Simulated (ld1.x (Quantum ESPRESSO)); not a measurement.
**Pseudopotential generation for Hg**

- system: mercury (Hg, Z = 80), core [Kr] 4d10 4f14, reference valence 5s2 5p6 5d10 6s2 6p0, valence charge 20.
- method: PAW potential, PBE, fully relativistic, made with ld1.x (Quantum ESPRESSO) 7.5

The input:
```
 &input
   title='Hg', zed=80., rel=2, dft='PBE', iswitch=3,
   config='[Xe] 4f14 5d10 6s2 6p0', rel_dist='average',
   nld=5, rlderiv=1.80, eminld=-11.0, emaxld=5.0, deld=0.04
 /
 &inputp
   pseudotype=3, lpaw=.true., tm=.true., lloc=-2, rcloc=1.35,
   nlcc=.false.,
   which_augfun='PSQ', rmatch_augfun=1.10,
   file_pseudopw='Hg.UPF', file_wfcaegen='ae.wfc', file_wfcncgen='nc.wfc', file_beta='beta', file_chi='chi', file_wfcusgen='us.wfc'
 /
6
5S  1  0   2.00   0.00  1.30  1.50  0.0
6S  2  0   2.00   0.00  1.30  1.50  0.0
5P  2  1   6.00   0.00  1.35  1.65  0.0
6P  3  1   0.00   0.00  1.35  1.65  0.0
5D  3  2  10.00   0.00  1.15  1.45  0.0
5D  3  2   0.00   0.95  1.15  1.45  0.0
 &test
   configts(1)='5s2 5p6 5d10 6s2 6p0'
 /
```

Command:
```bash
ld1.x < Hg.in > Hg.out
```

Log:
```
     Program LD1 v.7.5
     --------------------------- All-electron run ----------------------------

     Hg
     dirac relativistic calculation

     atomic number is 80.00
     dft =PBE   lsd =0 sic =0 latt =0  beta=0.20 tr2=1.0E-14
     Exchange-correlation= PBE
                           (   1   4   3   4   0   0   0)
     mesh =1279 r(mesh) =  98.78773 a.u. xmin = -7.00 dx = 0.01250
     1 Ry =  13.60569312 eV, c = 137.03599908

     n l j   nl                  e(Ry)          e(Ha)          e(eV)
     Spin orbit split results
     1 0 0.5 1S 1( 2.00)     -6103.9317     -3051.9659    -83048.2217
     2 0 0.5 2S 1( 2.00)     -1080.8902      -540.4451    -14706.2601
     2 1 0.5 2P 1( 2.00)     -1036.8537      -518.4269    -14107.1136
     2 1 1.5 2P 1( 4.00)      -893.6723      -446.8361    -12159.0310
     3 0 0.5 3S 1( 2.00)      -256.4664      -128.2332     -3489.4035
     3 1 0.5 3P 1( 2.00)      -236.6781      -118.3390     -3220.1691
     3 1 1.5 3P 1( 4.00)      -204.9622      -102.4811     -2788.6535
     4 0 0.5 4S 1( 2.00)       -56.3872       -28.1936      -767.1871
     4 1 0.5 4P 1( 2.00)       -47.9099       -23.9550      -651.8478
     4 1 1.5 4P 1( 4.00)       -40.2521       -20.1261      -547.6582
     3 2 1.5 3D 1( 4.00)      -172.2892       -86.1446     -2344.1137
     3 2 2.5 3D 1( 6.00)      -165.4954       -82.7477     -2251.6790
     5 0 0.5 5S 1( 2.00)        -8.6643        -4.3321      -117.8831
     5 1 0.5 5P 1( 2.00)        -5.8707        -2.9353       -79.8744
     5 1 1.5 5P 1( 4.00)        -4.5281        -2.2640       -61.6074
     4 2 1.5 4D 1( 4.00)       -26.4215       -13.2108      -359.4835
     4 2 2.5 4D 1( 6.00)       -24.9942       -12.4971      -340.0640
     4 3 2.5 4F 1( 6.00)        -7.1989        -3.5995       -97.9461
     4 3 3.5 4F 1( 8.00)        -6.8908        -3.4454       -93.7538
     5 2 1.5 5D 1( 4.00)        -0.8081        -0.4040       -10.9947
     5 2 2.5 5D 1( 6.00)        -0.6732        -0.3366        -9.1600
     6 0 0.5 6S 1( 2.00)        -0.5019        -0.2510        -6.8287
     6 1 0.5 6P 1( 0.00)        -0.1142        -0.0571        -1.5536
     6 1 1.5 6P 1( 0.00)        -0.0661        -0.0330        -0.8993
     Averaged results
     1 0     1S 1( 2.00)     -6103.9317     -3051.9659    -83048.2217
     2 0     2S 1( 2.00)     -1080.8902      -540.4451    -14706.2601
     2 1     2P 1( 6.00)      -941.3994      -470.6997    -12808.3919
     3 0     3S 1( 2.00)      -256.4664      -128.2332     -3489.4035
     3 1     3P 1( 6.00)      -215.5342      -107.7671     -2932.4920
     4 0     4S 1( 2.00)       -56.3872       -28.1936      -767.1871
     4 1     4P 1( 6.00)       -42.8047       -21.4024      -582.3881
     3 2     3D 1(10.00)      -168.2129       -84.1064     -2288.6528
     5 0     5S 1( 2.00)        -8.6643        -4.3321      -117.8831
     5 1     5P 1( 6.00)        -4.9756        -2.4878       -67.6964
     4 2     4D 1(10.00)       -25.5652       -12.7826      -347.8318
     4 3     4F 1(14.00)        -7.0228        -3.5114       -95.5505
     5 2     5D 1(10.00)        -0.7272        -0.3636        -9.8939
     6 0     6S 1( 2.00)        -0.5019        -0.2510        -6.8287
     6 1     6P 1( 0.00)        -0.0821        -0.0411        -1.1174

     final scf error:  7.6E-15 reached in  26 iterations

     Etot =  -39324.322277 Ry,  -19662.161139 Ha, -535034.661174 eV

     Ekin =   45389.491167 Ry,   22694.745583 Ha,  617555.487825 eV
     Encl =  -99236.082377 Ry,  -49618.041188 Ha,-1350175.683549 eV
     Eh   =   15269.732564 Ry,    7634.866282 Ha,  207755.295341 eV
     Exc  =    -747.463632 Ry,    -373.731816 Ha,  -10169.760791 eV

     normalization and overlap integrals

     s(1S/1S) =  1.000000  <r> =   0.0166  <r2> =    0.0004  r(max) =   0.0102
     s(2S/2S) =  1.000000  <r> =   0.0692  <r2> =    0.0057  r(max) =   0.0589
     s(2P/2P) =  1.000000  <r> =   0.0569  <r2> =    0.0041  r(max) =   0.0442
     s(2P/2P) =  1.000000  <r> =   0.0656  <r2> =    0.0052  r(max) =   0.0513
     s(3S/3S) =  1.000000  <r> =   0.1801  <r2> =    0.0372  r(max) =   0.1662
     s(3P/3P) =  1.000000  <r> =   0.1704  <r2> =    0.0339  r(max) =   0.1561
     s(3P/3P) =  1.000000  <r> =   0.1863  <r2> =    0.0403  r(max) =   0.1704
     s(4S/4S) =  1.000000  <r> =   0.3990  <r2> =    0.1799  r(max) =   0.3746
     s(4P/4P) =  1.000000  <r> =   0.4011  <r2> =    0.1833  r(max) =   0.3746
     s(4P/4P) =  1.000000  <r> =   0.4353  <r2> =    0.2154  r(max) =   0.4037
     s(3D/3D) =  1.000000  <r> =   0.1621  <r2> =    0.0309  r(max) =   0.1327
     s(3D/3D) =  1.000000  <r> =   0.1670  <r2> =    0.0326  r(max) =   0.1378
     s(5S/5S) =  1.000000  <r> =   0.9023  <r2> =    0.9136  r(max) =   0.8336
     s(5P/5P) =  1.000000  <r> =   0.9722  <r2> =    1.0682  r(max) =   0.8763
     s(5P/5P) =  1.000000  <r> =   1.0694  <r2> =    1.2943  r(max) =   0.9565
     s(4D/4D) =  1.000000  <r> =   0.4425  <r2> =    0.2264  r(max) =   0.3987
     s(4D/4D) =  1.000000  <r> =   0.4536  <r2> =    0.2377  r(max) =   0.4088
     s(4F/4F) =  1.000000  <r> =   0.4793  <r2> =    0.2773  r(max) =   0.3653
     s(4F/4F) =  1.000000  <r> =   0.4860  <r2> =    0.2852  r(max) =   0.3699
     s(5D/5D) =  1.000000  <r> =   1.4596  <r2> =    2.5380  r(max) =   1.1394
     s(5D/5D) =  1.000000  <r> =   1.5303  <r2> =    2.8074  r(max) =   1.1829
     s(6S/6S) =  1.000000  <r> =   2.6976  <r2> =    8.3855  r(max) =   2.2100
     s(6P/6P) =  1.000000  <r> =   4.0160  <r2> =   19.4227  r(max) =   2.9461
     s(6P/6P) =  1.000000  <r> =   4.8250  <r2> =   28.2464  r(max) =   3.5095

     ------------------------ End of All-electron run ------------------------

     --------------------- Generating PAW atomic setup --------------------

      Generating local potential from pseudized AE potential:
      Matching radius rcloc =   1.3500
      Enforcing V''(0)=0 (lloc=-2)

      Local pseudo, rcloc= 1.340 Estimated cut-off energy=    17.95 Ry

      Computing core charge for PAW:

       r > 0.72 : true rho core
       r < 0.72 : rho core = a sin(br)/r    a=  57.70  b=   3.74

      Integrated core pseudo-charge :  14.56

     Fully relativistic calculation: |psi|^2

     Wfc 5S LC norm =  0.99937730 SC norm =  0.00062243 missing  0.00000026
     Speed at rcutus      0.944 a.u.,  v/c =  0.006885,  (v/c)^2 = -0.00004741

     Wfc 6S LC norm =  0.99993174 SC norm =  0.00006387 missing  0.00000439
     Speed at rcutus      0.844 a.u.,  v/c =  0.006158,  (v/c)^2 =  0.00003793

     Wfc 5P LC norm =  0.99946380 SC norm =  0.00053593 missing  0.00000027
     Speed at rcutus      0.671 a.u.,  v/c =  0.004900,  (v/c)^2 = -0.00002401

     Wfc 5P LC norm =  0.99954916 SC norm =  0.00044920 missing  0.00000164
     Speed at rcutus      0.615 a.u.,  v/c =  0.004485,  (v/c)^2 = -0.00002012

     Wfc 6P LC norm =  0.99997153 SC norm =  0.00002704 missing  0.00000143
     Speed at rcutus      0.482 a.u.,  v/c =  0.003520,  (v/c)^2 =  0.00001239

     Wfc 6P LC norm =  0.99998138 SC norm =  0.00001507 missing  0.00000355
     Speed at rcutus      0.276 a.u.,  v/c =  0.002017,  (v/c)^2 =  0.00000407

     Wfc 5D LC norm =  0.99974882 SC norm =  0.00025111 missing  0.00000007
     Speed at rcutus      1.581 a.u.,  v/c =  0.011536,  (v/c)^2 =  0.00013308

     Wfc 5D LC norm =  0.99976931 SC norm =  0.00022080 missing  0.00000989
     Speed at rcutus      1.610 a.u.,  v/c =  0.011747,  (v/c)^2 =  0.00013799
      Wfc-us  5S rcutus= 1.481  Estimated cut-off energy=    25.57 Ry
      Wfc-us  6S rcutus= 1.481  Estimated cut-off energy=    51.38 Ry
      Wfc-us  5P rcutus= 1.637  Estimated cut-off energy=    32.58 Ry
      Wfc-us  5P rcutus= 1.637  Estimated cut-off energy=    31.92 Ry
      Wfc-us  6P rcutus= 1.637  Estimated cut-off energy=    60.42 Ry
      Wfc-us  6P rcutus= 1.637  Estimated cut-off energy=    58.11 Ry
      Wfc-us  5D rcutus= 1.445  Estimated cut-off energy=    54.81 Ry
      Wfc-us  5D rcutus= 1.445  Estimated cut-off energy=    54.54 Ry
      Wfc-us  5D rcutus= 1.445  Estimated cut-off energy=    60.67 Ry
      Wfc-us  5D rcutus= 1.445  Estimated cut-off energy=    59.36 Ry

     Required augmentation: PSQ   radius:    1.100000

     Q pseudized with Bessel functions
     Expected ecutrho=     317.0360 due to l1=  2   l2=  2

 %%%%%%%%%%%%%%%%%%%%%%%%%%%%%%%%%%%%%%%%%%%%%%%%%%%%%%%%%%%%%%%%%%%%%%%%%%%%%%
     Error in routine new_paw_hamiltonian (1):
     negative rho
 %%%%%%%%%%%%%%%%%%%%%%%%%%%%%%%%%%%%%%%%%%%%%%%%%%%%%%%%%%%%%%%%%%%%%%%%%%%%%%

     stopping ...
```

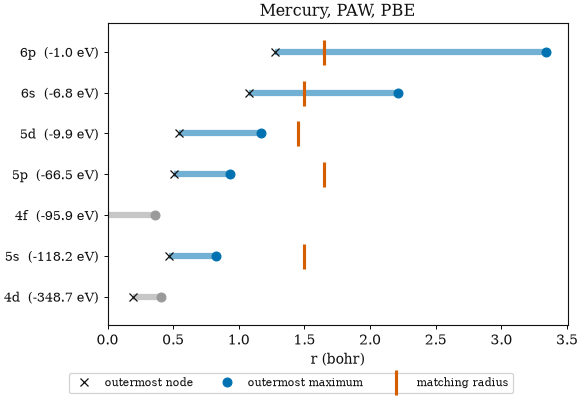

*Outer shells of the all-electron reference atom: each bar runs from the outermost node (or the nucleus) to the outermost maximum of u(r); the tick is the radius chosen for the pseudo-wave. Shells without a tick have no pseudo-wave of their own. Levels, nodes and maxima are from ld1.x, scalar-relativistic.*

- Radii against the shells: 5s: 1.50 bohr, outside the maximum; 5p: 1.65 bohr, outside the maximum; 5d: 1.45 bohr, outside the maximum; 6s: 1.50 bohr, between node and maximum; 6p: 1.65 bohr, between node and maximum.

Outcome:

| quantity | value |
| --- | --- |
| outcome | ended with an error |
| hardware | 1 CPU thread, shared host |

What went wrong:

The generator stopped with the message “new_paw_hamiltonian: negative rho”. In words: the spherical valence density built from the smooth waves and the augmentation charge turned negative at some radius.

Timing: the run behind this lasted 0.24 s of wall time on one thread (processor not recorded).
